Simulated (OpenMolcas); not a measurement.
**A workflow on CH4N2O (urea)**

Aim: a single-point energy (HF/ANO-XS-MB), then a single-point energy (CASSCF(4,4)/ANO-XS-VDZ), then a single-point energy (CASPT2(4,4)/ANO-XS-VDZ) of CH4N2O (urea). 

The calculation is run with OpenMolcas 26.06.

## (1) The system as given

CH4N2O has 8 atoms, charge 0, and is taken as a singlet. As SMILES, `NC(N)=O`. The shape is that of a GFN2-xTB optimisation. This is one conformer, not always the lowest.

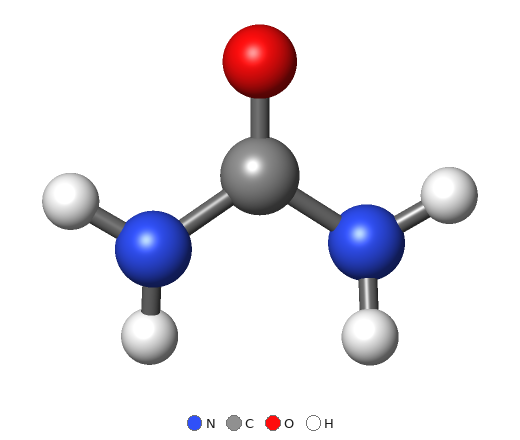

Viewed from a chosen angle; nitrogen blue, carbon grey, oxygen red, hydrogen white.

## (2) A single-point energy at HF/ANO-XS-MB (DKH2) (run 1)

step1.inp

```
&GATEWAY
 Coord
 8
 bohr
 N     -0.22119244     2.15867195    -0.45493267
 C     -0.47490707    -0.40372109    -0.76815477
 N      0.63506136    -1.81336229     1.10433705
 O     -1.57805359    -1.33690564    -2.53635261
 H     -1.33456238     3.23173403    -1.56233107
 H      0.18857577     2.86533503     1.26095755
 H      0.82473317    -3.66931901     0.73831600
 H      1.96034519    -1.03243297     2.21816053
 Basis
 ANO-XS-MB
 Group
 NoSym

&SEWARD
 Relativistic
 R02E00

&SCF
 PrOrbitals
 0
```

Command:

```console
export MOLCAS_MEM=1860
pymolcas step1.inp > step1.log
```

Log:

```text
--- Start Module: gateway ---
[...]
--- Stop Module: gateway /rc=_RC_ALL_IS_WELL_ ---
--- Start Module: seward ---
[...]
      Basis functions           24
--- Stop Module: seward /rc=_RC_ALL_IS_WELL_ ---
--- Start Module: scf ---
[...]
       Convergence after  11 Iterations
[...]
::    Total SCF energy                               -223.6469655246
[...]
      Total spin, S                                     0.0000000000
[...]
      Total electronic charge=   32.000000
      Total            charge=   -0.000000
[...]
      Dipole Moment (debye):
      Origin of the operator (angstrom)=   -0.2071   -0.1762   -0.3351
                   X=  2.3325E+00               Y=  1.9845E+00               Z=  3.7875E+00           Total=  4.8707E+00
      Quadrupole Moment (debye*angstrom):
[...]
--- Stop Module: scf /rc=_RC_ALL_IS_WELL_ ---
[...]
```

Wall time 1.8 s (1 thread of Arm Neoverse V1, shared host); peak memory 0.37 GiB.

## (3) A single-point energy at CASSCF(4,4)/ANO-XS-VDZ (DKH2, RICD fitting) (run 2)

step2.input

```
&GATEWAY
  COORD
  8
  bohr
  N     -0.22119244     2.15867195    -0.45493267
  C     -0.47490707    -0.40372109    -0.76815477
  N      0.63506136    -1.81336229     1.10433705
  O     -1.57805359    -1.33690564    -2.53635261
  H     -1.33456238     3.23173403    -1.56233107
  H      0.18857577     2.86533503     1.26095755
  H      0.82473317    -3.66931901     0.73831600
  H      1.96034519    -1.03243297     2.21816053
  BASIS=ANO-XS-MB
  GROUP=NoSym

&SEWARD
  RELATIVISTIC=R02E00

&RASSCF
  FILEORB=$CurrDir/step1.ScfOrb
  ALTER=3
  1 10 15
  1 11 16
  1 17 21
  SPIN=1
  NACTEL=4 0 0
  INACTIVE=14
  RAS2=4
  ORBLISTING=Nothing
>>> COPY $Project.RunFile RUNFIL1
>>> COPY $Project.RasOrb INPORB

&GATEWAY
  COORD
  8
  bohr
  N     -0.22119244     2.15867195    -0.45493267
  C     -0.47490707    -0.40372109    -0.76815477
  N      0.63506136    -1.81336229     1.10433705
  O     -1.57805359    -1.33690564    -2.53635261
  H     -1.33456238     3.23173403    -1.56233107
  H      0.18857577     2.86533503     1.26095755
  H      0.82473317    -3.66931901     0.73831600
  H      1.96034519    -1.03243297     2.21816053
  BASIS=ANO-XS-VDZ
  GROUP=NoSym
  RICD

&SEWARD
  RELATIVISTIC=R02E00
>>> COPY $Project.RunFile RUNFIL2

&EXPBAS

&RASSCF
  FILEORB=$Project.ExpOrb
  SPIN=1
  NACTEL=4 0 0
  INACTIVE=14
  RAS2=4
  ORBLISTING=Nothing
  ORBAPPEAR=Compact
```

Command:

```console
export MOLCAS_MEM=1860
pymolcas step2.input > step2.log
```

Log:

```text
--- Start Module: gateway ---
[...]
--- Stop Module: gateway /rc=_RC_ALL_IS_WELL_ ---
[...]
      Basis functions           24
[...]
      Number of active orbitals                  4
[...]
      Spin quantum number                      0.0
[...]
      Active orbitals                            4
[...]
      Number of CSFs                            20
[...]
      Number of root(s) required                 1
[...]
      Convergence after 13 iterations
[...]
      printout of CI-coefficients larger than  0.05 for root  1
      energy=    -223.677542
      conf/sym  1111     Coeff  Weight
             1  2200  -0.99110 0.98228
             6  2020   0.05094 0.00260
             9  ud20   0.06522 0.00425
            11  ud02  -0.06532 0.00427
      Natural orbitals and occupation numbers for root  1
      sym 1:   1.983117   1.981278   0.017828   0.017777
      ************************************************************************************************************************
      *                                                    Final results                                                     *
[...]
::    RASSCF root number  1 Total energy:   -223.67754181
[...]
      Basis functions           44
[...]
--- Start Module: expbas ---
[...]
--- Stop Module: expbas /rc=_RC_ALL_IS_WELL_ ---
--- Start Module: rasscf ---
[...]
      Convergence after 12 iterations
[...]
      Natural orbitals and occupation numbers for root  1
      sym 1:   1.983609   1.982175   0.017160   0.017055
      ************************************************************************************************************************
      *                                                    Final results                                                     *
[...]
::    RASSCF root number  1 Total energy:   -224.04123642
[...]
      Total electronic charge=   32.000000
      Total            charge=   -0.000000
[...]
      Dipole Moment (debye):
      Origin of the operator (angstrom)=   -0.2071   -0.1762   -0.3351
                   X=  2.2499E+00               Y=  1.9173E+00               Z=  3.6656E+00           Total=  4.7090E+00
      Quadrupole Moment (debye*angstrom):
[...]
--- Stop Module: rasscf /rc=_RC_ALL_IS_WELL_ ---
[...]
```

Run time: 4.2 s. Hardware: 1 thread of Arm Neoverse V1, shared host; peak memory 0.37 GiB.

## (4) A single-point energy at CASPT2(4,4)/ANO-XS-VDZ (DKH2, RICD fitting, ipea shift 0.25 Eh, pt2 variant SS) (run 3)

step3.inp

```
>>> EXPORT MOLCAS_PRINT=2

&GATEWAY
  Coord
  8
  bohr
  N     -0.22119244     2.15867195    -0.45493267
  C     -0.47490707    -0.40372109    -0.76815477
  N      0.63506136    -1.81336229     1.10433705
  O     -1.57805359    -1.33690564    -2.53635261
  H     -1.33456238     3.23173403    -1.56233107
  H      0.18857577     2.86533503     1.26095755
  H      0.82473317    -3.66931901     0.73831600
  H      1.96034519    -1.03243297     2.21816053
  Basis
  ANO-XS-VDZ
  Group
  NoSym
  RICD

&SEWARD
  Relativistic
  R02E00

&RASSCF
  FileOrb
  $CurrDir/step2.RasOrb
  Spin
  1
  Nactel
  4 0 0
  Inactive
  14
  Ras2
  4
  OrbListing
  Nothing
  OrbAppear
  Compact

&CASPT2
  Imaginary
  0.2
```

Command:

```console
export MOLCAS_MEM=1860
pymolcas step3.inp > step3.log
```

Log:

```text
--- Start Module: gateway ---
[...]
--- Stop Module: gateway /rc=_RC_ALL_IS_WELL_ ---
[...]
      Basis functions           44
[...]
--- Start Module: rasscf ---
[...]
      Number of active orbitals                  4
[...]
      Spin quantum number                      0.0
[...]
      Active orbitals                            4
[...]
      Number of CSFs                            20
[...]
      Number of root(s) required                 1
[...]
      Convergence after  4 iterations
[...]
      printout of CI-coefficients larger than  0.05 for root  1
      energy=    -224.041236
      conf/sym  1111     Coeff  Weight
             1  2200  -0.99145 0.98297
            10  udud   0.08155 0.00665
      Natural orbitals and occupation numbers for root  1
      sym 1:   1.983609   1.982175   0.017160   0.017055
      ************************************************************************************************************************
      *                                                    Final results                                                     *
[...]
::    RASSCF root number  1 Total energy:   -224.04123642
[...]
      Total electronic charge=   32.000000
      Total            charge=   -0.000000
[...]
      Dipole Moment (debye):
      Origin of the operator (angstrom)=   -0.2071   -0.1762   -0.3351
                   X=  2.2498E+00               Y=  1.9172E+00               Z=  3.6656E+00           Total=  4.7089E+00
      Quadrupole Moment (debye*angstrom):
[...]
--- Stop Module: rasscf /rc=_RC_ALL_IS_WELL_ ---
--- Start Module: caspt2 ---
[...]
      E2 (Variational):          -0.3836205074
      Total energy:            -224.4248569267
[...]
      Reference weight:           0.88436
[...]
::    CASPT2 Root  1     Total energy:   -224.42485693
[...]
--- Stop Module: caspt2 /rc=_RC_ALL_IS_WELL_ ---
[...]
```

Wall time 2.1 s (1 thread of Arm Neoverse V1, shared host); peak memory 0.083 GiB.

## (5) Summary of results

| quantity | value |
| --- | --- |
| run 1, HF/ANO-XS-MB: total energy | -223.64697 Eh |
| run 1, HF/ANO-XS-MB: dipole moment | 4.87 D |
| run 1, HF/ANO-XS-MB: HOMO energy | -12.24 eV |
| run 1, HF/ANO-XS-MB: LUMO energy | 5.00 eV |
| run 1, HF/ANO-XS-MB: HOMO–LUMO gap | 17.24 eV |
| run 2, CASSCF(4,4)/ANO-XS-VDZ: total energy | -224.04124 Eh |
| run 2, CASSCF(4,4)/ANO-XS-VDZ: dipole moment (CASSCF density) | 4.71 D |
| run 3, CASPT2(4,4)/ANO-XS-VDZ: total energy | -224.42486 Eh |
| run 3, CASPT2(4,4)/ANO-XS-VDZ: dipole moment (CASSCF density) | 4.71 D |
